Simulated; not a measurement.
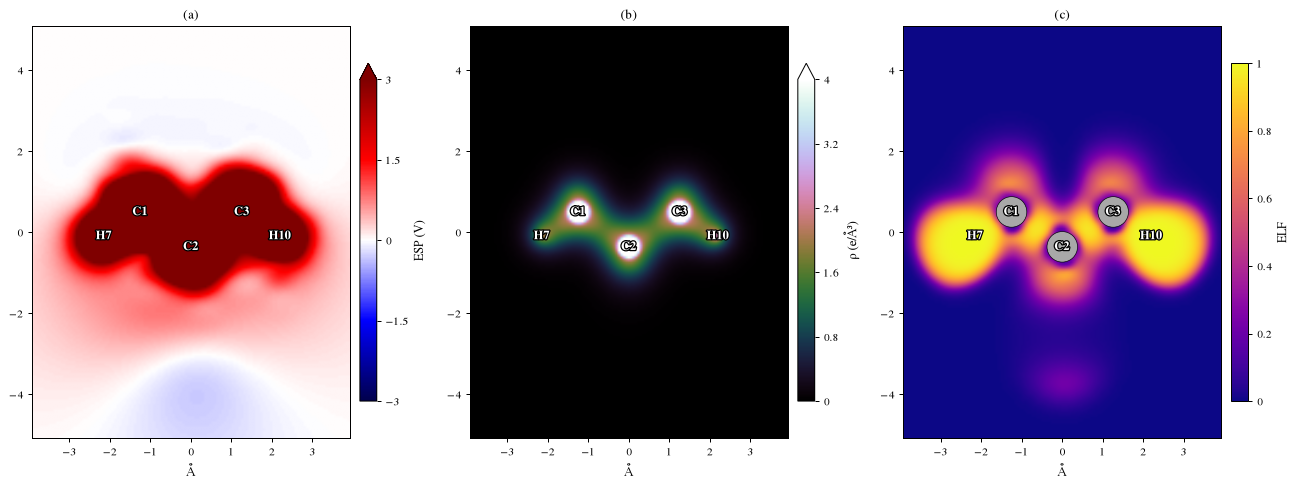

C₃H₉In (SMILES C[CH](C)[InH2]). (a) electrostatic potential; (b) electron density; (c) ELF on the plane of atoms C2, C3 and H10. Grey discs cover the atomic cores in the ELF map.

Geometry: PBE0-D4/def2-TZVP; core potentials replace the inner electrons of In.

Level of theory: RKS PBE0-D4/def2-TZVPP.

Input file:

```
crystal:
  periodic: [false, false, false]
  atoms:
    - {symbol: C, position_ang: [0.294099, 0.706879, -1.273658]}
    - {symbol: C, position_ang: [-0.296367, -0.269066, -0.264609]}
    - {symbol: C, position_ang: [-1.214813, 0.448348, 0.716981]}
    - {symbol: In, position_ang: [1.284006, -1.318647, 0.811273]}
    - {symbol: H, position_ang: [-0.499941, 1.251815, -1.801605]}
    - {symbol: H, position_ang: [0.925542, 1.458092, -0.788224]}
    - {symbol: H, position_ang: [0.901800, 0.209145, -2.035109]}
    - {symbol: H, position_ang: [-0.875474, -1.027290, -0.800332]}
    - {symbol: H, position_ang: [-0.671324, 1.187426, 1.314799]}
    - {symbol: H, position_ang: [-1.709152, -0.238142, 1.410816]}
    - {symbol: H, position_ang: [-2.006571, 0.992353, 0.184733]}
    - {symbol: H, position_ang: [1.427451, -3.044481, 0.846054]}
    - {symbol: H, position_ang: [2.440734, -0.356431, 1.678893]}
basis:
  gaussian: {orbitals: def2-TZVPP}
hamiltonian: {xc: pbe0, dispersion: d4}
output: {orbitals: {seedname: orbitals}}
```

Run with:

```sh
dft run in.yaml --threads 2 --pin off --events-out ev --progress --plain --max-ram 32768MiB --backend cpu
```

Interpret the plot.

- The plane passes through C and H nuclei.
- C–C (1.52 Å): the density is about 1.7 e/Å³ at the midpoint; the ELF peaks at about 0.95 between the atoms: a shared electron pair.
- C–H (1.09 Å): ρ is about 2 e/Å³ halfway; the ELF climbs to about 1 towards the hydrogen, as it does in any bond to H: a covalent bond by its length.
- Outside the dense part of the molecule the potential is most negative (−0.3 V) near H12, which lies off the plane.

The PBE0-D4/def2-TZVPP single point behind this (13 atoms in its input) took 7 s of wall time on 2 threads (processor not recorded). The program was a development build.
